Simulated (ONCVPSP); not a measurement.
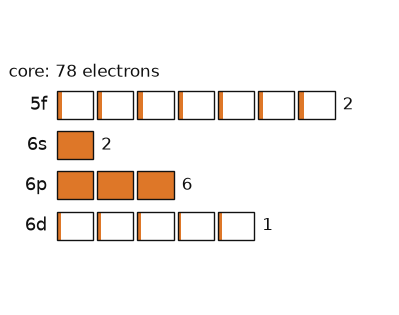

The valence shells of the reference configuration: a box for each of the 2l + 1 orbitals, shaded by the share of the shell that is filled, with the electron count at the right.

# Pseudopotential generation for Pa (part 1 of 2)

System: protactinium (Pa, Z = 91), core [Xe] 4f14 5d10, reference valence 5f2 6s2 6p6 6d1 (an ion of charge +2), valence charge 13.
Method: ONCV potential, PBE, fully relativistic, made with ONCVPSP 4.0.1.

## Input
```
# ATOM AND REFERENCE CONFIGURATION
# atsym  z   nc   nv     iexc    psfile
  Pa 91.00   13    4        4      upf
#
#   n    l    f
    1    0    2.00
    2    0    2.00
    2    1    6.00
    3    0    2.00
    3    1    6.00
    3    2   10.00
    4    0    2.00
    4    1    6.00
    4    2   10.00
    4    3   14.00
    5    0    2.00
    5    1    6.00
    5    2   10.00
    5    3    2.00
    6    0    2.00
    6    1    6.00
    6    2    1.00
#
# PSEUDOPOTENTIAL AND OPTIMIZATION
# lmax
    3
#
#   l,   rc,      ep,       ncon, nbas, qcut
    0    1.50    0.00    4    9    3.90
    1    3.05    0.00    3    7    4.40
    2    3.20    0.00    4    9    5.90
    3    2.15    0.00    4    8    9.30
#
# LOCAL POTENTIAL
# lloc, lpopt,  rc(5),   dvloc0
    4    5    1.15    1.00
#
# VANDERBILT-KLEINMAN-BYLANDER PROJECTORs
# l, nproj, debl
    0    2    1.70
    1    2    3.50
    2    1    1.50
    3    2    0.80
#
# MODEL CORE CHARGE
# icmod, fcfact, rcfact
    3    3.00    1.75
#
# LOG DERIVATIVE ANALYSIS
# epsh1, epsh2, depsh
   -4.00    5.00    0.02
#
# OUTPUT GRID
# rlmax, drl
    6.00    0.01
#
# TEST CONFIGURATIONS
# ncnf
    4
# nvcnf
#   n    l    f
    5
    5    3    2.00
    6    0    2.00
    6    1    6.00
    6    2    1.00
    7    0    2.00
#
    5
    5    3    2.00
    6    0    2.00
    6    1    6.00
    6    2    1.00
    7    0    1.00
#
    4
    5    3    2.00
    6    0    2.00
    6    1    6.00
    6    2    0.00
#
    5
    5    3    2.00
    6    0    2.00
    6    1    6.00
    6    2    1.50
    7    0    1.50
#
```

Command:
```bash
oncvpspr.x < Pa.dat > Pa.out
```

## The program's output (extracts)
```
ONCVPSP  (Optimized Norm-Conservinng Vanderbilt PSeudopotential)
relativistic version 4.0.1

#   n    l    f        energy (Ha)
    1    0    2.00    -4.1455722D+03
    2    0    2.00    -7.7134161D+02
    2    1    6.00    -6.1001781D+02    -7.4333005D+02
    3    0    2.00    -1.9428749D+02
    3    1    6.00    -1.5097720D+02    -1.8160495D+02
    3    2   10.00    -1.2465182D+02    -1.3089774D+02
    4    0    2.00    -4.9472936D+01
    4    1    6.00    -3.5847892D+01    -4.3786713D+01
    4    2   10.00    -2.5328794D+01    -2.6792261D+01
    4    3   14.00    -1.3063369D+01    -1.3440585D+01
    5    0    2.00    -1.1247524D+01
    5    1    6.00    -7.2195396D+00    -9.0657515D+00
    5    2   10.00    -3.7645182D+00    -4.0366337D+00
    5    3    2.00    -5.3714065D-01    -5.6369029D-01
    6    0    2.00    -2.1407768D+00
    6    1    6.00    -1.2156853D+00    -1.5178407D+00
    6    2    1.00    -5.0410609D-01    -5.2768000D-01

Reference configufation results
  iterations    24
  all-electron total energy (Ha)   -2.73013293D+04

Begin loop to  construct optimized pseudo wave functions
and semi-local pseudopoentials for all angular momenta

WARNING wellstate: negative energy specified for n= 7 l=  0
WARNING scattering state with energy  0.25000000
WARNING will be used for the first projector

   Wellstate for l =  0  n =  8 kap= -1
     eigenvalue =   0.2500
     asymptotic potential =   0.7500
     half-point radius =  4.6446

Calculating optimized projector #   1

 for l=   0

    Fraction of norm inside rc  0.516223
    Optimizing pswf for qcut=   3.90 a_B^-1,  ecut=   7.59 Ha
    Residual kinetic energy error=  3.49D-02 Ha

    Energy error per electron        Cutoff
         Ha          eV             Ha
         0.01000     0.27211       17.00
         0.00100     0.02721       89.35
         0.00010     0.00272      107.10
         0.00001     0.00027      138.08

Calculating optimized projector #   2

 for l=   0

    Fraction of norm inside rc  0.043669
    Optimizing pswf for qcut=   3.90 a_B^-1,  ecut=   7.59 Ha
    Residual kinetic energy error=  1.42D-02 Ha

    Energy error per electron        Cutoff
         Ha          eV             Ha
         0.01000     0.27211        8.24
         0.00100     0.02721       30.23
         0.00010     0.00272      121.02
         0.00001     0.00027      143.16

WARNING wellstate: moderately localized bound state found for n= 7 l=  1
WARNING scattering state with energy  0.05000000
WARNING will be used for the first projector

   Wellstate for l =  1  n =  8 kap= -2
     eigenvalue =   0.0500
     asymptotic potential =   0.5500
     half-point radius =  7.7506

Calculating optimized projector #   1

 for l=   1

    Fraction of norm inside rc  0.948695
    Optimizing pswf for qcut=   4.40 a_B^-1,  ecut=   9.67 Ha
    Residual kinetic energy error=  1.69D-07 Ha

    Energy error per electron        Cutoff
         Ha          eV             Ha
         0.01000     0.27211        3.23
         0.00100     0.02721        4.20
         0.00010     0.00272        5.05
         0.00001     0.00027        5.91

Calculating optimized projector #   2

 for l=   1

    Fraction of norm inside rc  0.122437
    Optimizing pswf for qcut=   4.40 a_B^-1,  ecut=   9.67 Ha
    Residual kinetic energy error=  1.22D-06 Ha

    Energy error per electron        Cutoff
         Ha          eV             Ha
         0.01000     0.27211        2.89
         0.00100     0.02721        3.85
         0.00010     0.00272        5.89
         0.00001     0.00027        8.31

   Wellstate for l =  1  n =  8 kap=  1
     eigenvalue =   1.9822

Calculating optimized projector #   1

 for l=   1

    Fraction of norm inside rc  0.980278
    Optimizing pswf for qcut=   4.40 a_B^-1,  ecut=   9.67 Ha
    Residual kinetic energy error=  3.92D-08 Ha

    Energy error per electron        Cutoff
         Ha          eV             Ha
         0.01000     0.27211        4.37
         0.00100     0.02721        5.72
         0.00010     0.00272        6.86
         0.00001     0.00027        7.91

Calculating optimized projector #   2

 for l=   1

    Fraction of norm inside rc  0.155484
    Optimizing pswf for qcut=   4.40 a_B^-1,  ecut=   9.67 Ha
    Residual kinetic energy error=  3.74D-07 Ha

    Energy error per electron        Cutoff
         Ha          eV             Ha
         0.01000     0.27211        3.73
         0.00100     0.02721        5.03
         0.00010     0.00272        6.22
         0.00001     0.00027        7.01

Calculating optimized projector #   1

 for l=   2

    Fraction of norm inside rc  0.682806
    Optimizing pswf for qcut=   5.90 a_B^-1,  ecut=  17.40 Ha
    Residual kinetic energy error=  8.96D-10 Ha

    Energy error per electron        Cutoff
         Ha          eV             Ha
         0.01000     0.27211        3.20
         0.00100     0.02721        4.35
         0.00010     0.00272        5.95
         0.00001     0.00027        9.97

Calculating optimized projector #   1

 for l=   2

    Fraction of norm inside rc  0.720014
    Optimizing pswf for qcut=   5.90 a_B^-1,  ecut=  17.40 Ha
    Residual kinetic energy error=  9.41D-10 Ha

    Energy error per electron        Cutoff
         Ha          eV             Ha
         0.01000     0.27211        3.50
         0.00100     0.02721        4.79
         0.00010     0.00272        5.82
         0.00001     0.00027        8.78

   Wellstate for l =  3  n =  6 kap= -4
     eigenvalue =   0.2629
     asymptotic potential =   0.7629
     half-point radius =  3.9212

Calculating optimized projector #   1

 for l=   3

    Fraction of norm inside rc  0.817112
    Optimizing pswf for qcut=   9.29 a_B^-1,  ecut=  43.18 Ha
    Residual kinetic energy error=  1.47D-08 Ha

    Energy error per electron        Cutoff
         Ha          eV             Ha
         0.01000     0.27211       24.55
         0.00100     0.02721       29.35
         0.00010     0.00272       33.21
         0.00001     0.00027       36.59

Calculating optimized projector #   2

 for l=   3

    Fraction of norm inside rc  0.130721
    Optimizing pswf for qcut=   9.29 a_B^-1,  ecut=  43.18 Ha
    Residual kinetic energy error=  2.97D-08 Ha

    Energy error per electron        Cutoff
         Ha          eV             Ha
         0.01000     0.27211       23.14
         0.00100     0.02721       28.81
         0.00010     0.00272       33.14
         0.00001     0.00027       36.84

   Wellstate for l =  3  n =  6 kap=  3
     eigenvalue =   0.2363

Calculating optimized projector #   1

 for l=   3

    Fraction of norm inside rc  0.833965
    Optimizing pswf for qcut=   9.29 a_B^-1,  ecut=  43.18 Ha
    Residual kinetic energy error=  1.62D-08 Ha

    Energy error per electron        Cutoff
         Ha          eV             Ha
         0.01000     0.27211       24.77
         0.00100     0.02721       29.54
         0.00010     0.00272       33.37
         0.00001     0.00027       36.71

Calculating optimized projector #   2

 for l=   3

    Fraction of norm inside rc  0.127553
    Optimizing pswf for qcut=   9.29 a_B^-1,  ecut=  43.18 Ha
    Residual kinetic energy error=  3.34D-08 Ha

    Energy error per electron        Cutoff
         Ha          eV             Ha
         0.01000     0.27211       23.31
         0.00100     0.02721       28.95
         0.00010     0.00272       33.28
         0.00001     0.00027       36.94

Construct Vanderbilt / Kleinmman-Bylander projectors

B matrix Hermiticity error, ll=  0  kap= -1
   1   2   -2.5917D-04

  Orthonormal projector coefficients  1.7037E+01  3.4167E+00

B matrix Hermiticity error, ll=  1  kap= -2
   1   2   -8.5693D-05

  Orthonormal projector coefficients  8.4267E+00  5.3118E-01

B matrix Hermiticity error, ll=  1  kap=  1
   1   2   -1.1816D-04

  Orthonormal projector coefficients  8.9901E+00  6.5032E-01

B matrix Hermiticity error, ll=  3  kap= -4
   1   2    1.1245D-04

  Orthonormal projector coefficients -4.2274E+00 -1.5818E+00

B matrix Hermiticity error, ll=  3  kap=  3
   1   2    1.1679D-04

  Orthonormal projector coefficients -3.7821E+00 -1.6392E+00

 Orthonormal scalar projector coefficients, l =  1
  8.5770E+00  5.7929E-01  2.8884E-02  2.0587E-04

 Orthonormal spin-orbit projector coefficients, l =  1
 -1.0659E+00  5.2012E-01  9.3027E-02 -2.2915E-03

 Orthonormal scalar projector coefficients, l =  2
  3.4586E+00  1.9100E-03

 Orthonormal spin-orbit projector coefficients, l =  2
 -1.0443E-01  4.2172E-02

 Orthonormal scalar projector coefficients, l =  3
 -4.0341E+00 -1.6072E+00 -1.7291E-03 -3.0684E-06

 Orthonormal spin-orbit projector coefficients, l =  3
 -1.4672E-01  2.7444E-02  8.5635E-03 -1.1085E-04

Model core correction analysis
  based on d2Exc/dn_idn_j

d2excae - all-electron derivatives

   -1.298819D-02   -1.363357D-02   -1.085647D-02   -6.046792D-03
   -1.363344D-02   -1.914145D-02   -1.484873D-02   -5.122161D-03
   -1.085638D-02   -1.484877D-02   -1.531811D-02   -9.543066D-03
   -6.046606D-03   -5.121998D-03   -9.542805D-03   -1.688994D-02

d2excps - pseudofunction derivatives with no core correction

   -2.972455D-02   -2.793653D-02   -2.201587D-02   -9.768683D-03
   -2.793674D-02   -3.039557D-02   -2.335940D-02   -8.632470D-03
   -2.201648D-02   -2.335998D-02   -2.178850D-02   -1.370132D-02
   -9.768217D-03   -8.631930D-03   -1.370080D-02   -2.326865D-02

rms 2nd derivative error    9.284903E-03

rmatch, rhocmatch    1.2652    4.2535

Teter function model core charge with specified parameters

d2excps - pseudofunction derivatives with core correction

   -1.747663D-02   -1.698798D-02   -1.405865D-02   -7.639376D-03
   -1.698796D-02   -1.907951D-02   -1.517178D-02   -6.534915D-03
   -1.405865D-02   -1.517183D-02   -1.495647D-02   -1.095044D-02
   -7.639277D-03   -6.534705D-03   -1.095063D-02   -2.001962D-02

rms 2nd derivative error    2.322779E-03

Pseudoatom total energy  -43.397905

Diagnostic tests using Vanderbilt-Kleinman-Bylander pseudopotentials
  relativistic with J = L +/- 1/2 projectors

   l  kap   rcore       rmatch      e in        delta e    norm test   slope test

   0  -1   1.5048813   1.5505728  -2.1407768  -0.0000159   1.0001519   1.0001923
   0  -1   1.5048813   1.5505728   0.2500000   0.0000028   1.0004497   1.0004497

   1  -2   3.0666341   3.1597438  -1.2156853   0.0000013   1.0001055   1.0001071
   1   1   3.0666341   3.1597438  -1.5178407  -0.0000014   0.9999918   0.9999848
   1  -2   3.0666341   3.1597438   0.0500000   0.0000219   1.0000881   1.0000881
   1   1   3.0666341   3.1597438   0.0066577   0.0000170   1.0000622   1.0000622

   2  -3   3.2169611   3.3146350  -0.5041061  -0.0000008   0.9999990   1.0000086
   2   2   3.2169611   3.3146350  -0.5276800   0.0000002   1.0000005   0.9999983

   3  -4   2.1546717   2.2200922  -0.5371407  -0.0000024   1.0001274   1.0001434
   3   3   2.1546717   2.2200922  -0.5636903   0.0000021   1.0001445   1.0001215
   3  -4   2.1546717   2.2200922   0.2628594   0.0000046   1.0002883   1.0002883
   3   3   2.1546717   2.2200922   0.2549189   0.0000075   1.0002829   1.0002829

Diagnostic tests using Vanderbilt-Kleinman-Bylander pseudopotentials
  relativistic with scalar and spin-orbit non-local projectors

   l  kap   rcore       rmatch      e in        delta e    norm test   slope test

   0  -1   1.5048813   1.5505728  -2.1407768  -0.0000159   1.0001519   1.0001923
   0  -1   1.5048813   1.5505728   0.2500000   0.0000028   1.0004497   1.0004497

   1  -2   3.0666341   3.1597438  -1.2156853  -0.0000001   1.0001039   1.0001043
   1   1   3.0666341   3.1597438  -1.5178407  -0.0000019   0.9999904   0.9999831
   1  -2   3.0666341   3.1597438   0.0500000   0.0000181   1.0000913   1.0000913
   1   1   3.0666341   3.1597438   0.0066577   0.0000099   1.0000652   1.0000652

   2  -3   3.2169611   3.3146350  -0.5041061  -0.0002702   1.0004296   0.9990197
   2   2   3.2169611   3.3146350  -0.5276800  -0.0003020   1.0006880   0.9993558

   3  -4   2.1546717   2.2200922  -0.5371407   0.0007496   0.9994791   1.0010194
   3   3   2.1546717   2.2200922  -0.5636903   0.0007007   0.9994524   1.0007140
   3  -4   2.1546717   2.2200922   0.2628594   0.0013107   1.0004255   1.0004255
   3   3   2.1546717   2.2200922   0.2549189   0.0012889   1.0004391   1.0004391

Ghost test for J = L + 1/2

 Testing for bound ghosts
   n   l    E NL Schr. Eq   E Basis Diag.   E Cutoff

       0                       -6.841737    153.53  WARNING - GHOST(-)
   1   0       -2.140793       -2.140554    153.53

       1                       -2.611707     23.99  WARNING - GHOST(-)
   2   1       -1.215684       -1.215677     23.99

       2                       -0.960942     33.32  WARNING - GHOST(-)
   3   2       -0.504107       -0.504060     33.32

   4   3       -0.537143       -0.536838     83.83

 Testing for highly-localized positive-energy ghosts
       l    <radius>/rc     E Basis Diag.   E Cutoff

Ghost test for J = L - 1/2

 Testing for bound ghosts
   n   l    E NL Schr. Eq   E Basis Diag.   E Cutoff

       0                       -6.841737    153.53  WARNING - GHOST(-)
   1   0       -2.140793       -2.140554    153.53

   2   1       -1.517842       -1.517831     23.99

       2                       -0.708327     33.32  WARNING - GHOST(-)
   3   2       -0.527680       -0.527649     33.32

   4   3       -0.563688       -0.563461     83.83
```

(Continued in part 2.) Outcome of the run: generated, with a ghost state.

Timing: the ONCVPSP run behind this took 11 s of wall time on one thread (processor not recorded).
